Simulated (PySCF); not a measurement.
C$_{5}$H$_{8}$B (SMILES [B]1CC=CCC1) (doublet)

Input file:

```
{"job": {"kind": "epr", "basis": "pcH-1"}, "charge": 0, "multiplicity": 2}
B     -0.016184    -1.629569    -0.031241
C      1.314338    -0.924750     0.392785
C      1.345228     0.484166    -0.141034
C      0.249222     1.223041    -0.239042
C     -1.092320     0.693270     0.163045
C     -1.270328    -0.761356    -0.340568
H      2.241710    -1.439808     0.133678
H      1.298181    -0.878056     1.489904
H      2.303165     0.865682    -0.466821
H      0.292718     2.231525    -0.625267
H     -1.889415     1.330296    -0.227309
H     -1.174372     0.694156     1.255482
H     -1.388759    -0.733326    -1.430394
H     -2.213859    -1.155741     0.044616
```

Command:

```sh
OMP_NUM_THREADS=1 python probes_run.py task.json out
```

Geometry: GFN2-xTB.

Method: UKS B3LYP, pcH-1 on B C H, non-relativistic, mean-field spin-orbit, GIAO in PySCF.

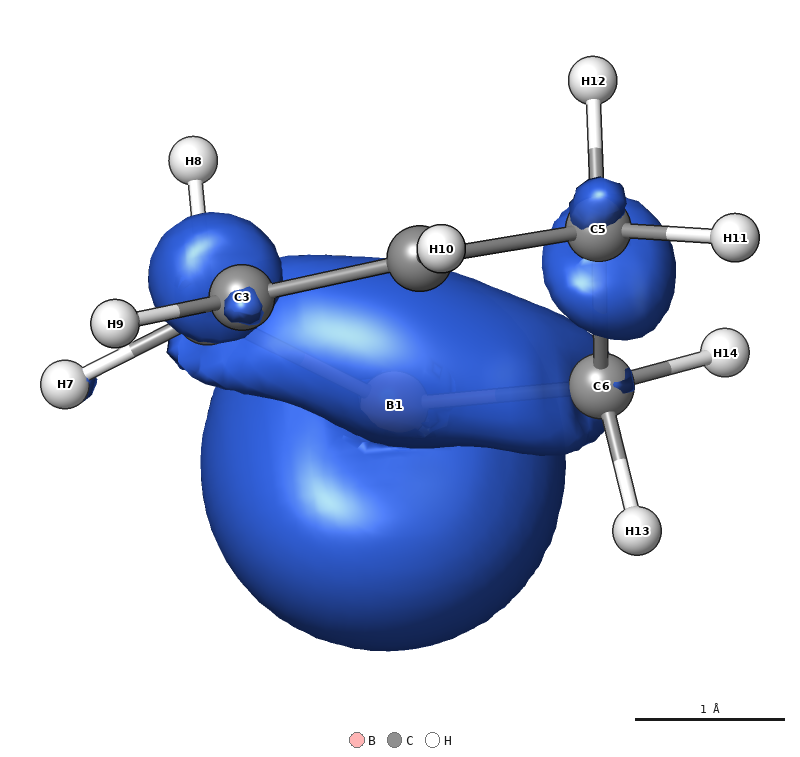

Figure 1. Isosurface of the spin density (α minus β) at +0.02 e/Å³ (blue), seen from one side.

Q: Where is the unpaired spin?

A: The unpaired spin (1 electron) lies mostly on B1 (about 0.8), in electrons by Hirshfeld's partition.

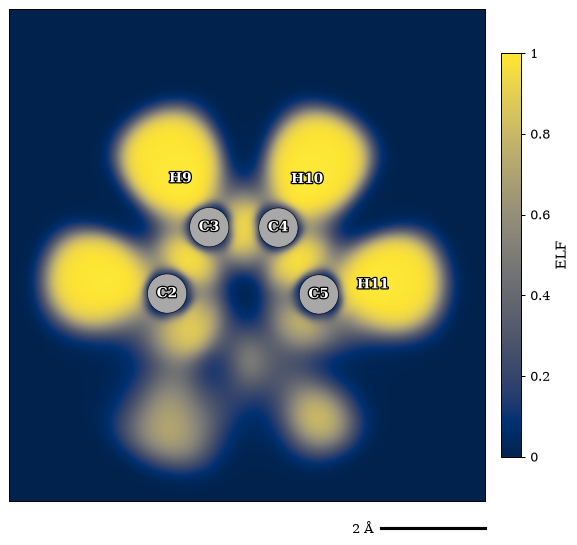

Figure 2. Electron localisation function on the plane of atoms C5, C4 and H10. Grey discs cover the atomic cores.

Q: Interpret the plot.

A: The section cuts through C and H sites. C–C (1.33 Å): the ELF peaks at about 0.95 between the atoms: a short, multiple covalent bond. C–H (1.08 Å): the ELF climbs to about 1 towards the hydrogen, as it does in any bond to H; an ordinary covalent bond to hydrogen. C–C (1.50 Å): the ELF peaks at about 0.95 between the atoms: a covalent bond.

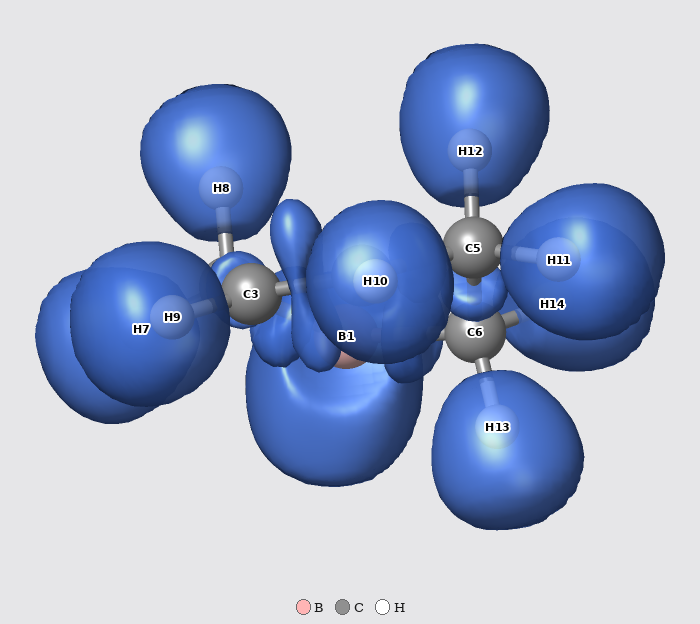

Figure 3. Isosurface of the ELF at 0.85 (blue), seen from one side. Core shells and regions of very low density are left out.

Q: What do the ELF domains correspond to?

A: The surface consists of two regions between bonded B–C atoms (shared pairs), four regions between bonded C–C atoms (shared pairs), eight regions around hydrogen nuclei and one lobe on B, pointing away from the bonds (non-bonding electrons). Along the contacts the grid gives the following. C–B (1.56 Å): the ELF peaks at about 1 between the atoms: a covalent bond.

Cost: the PySCF run behind this (14 atoms in its input) took 49 s on one thread of Intel Xeon Platinum 8259CL, with a peak memory of 0.85 GiB. The host was shared with other jobs.
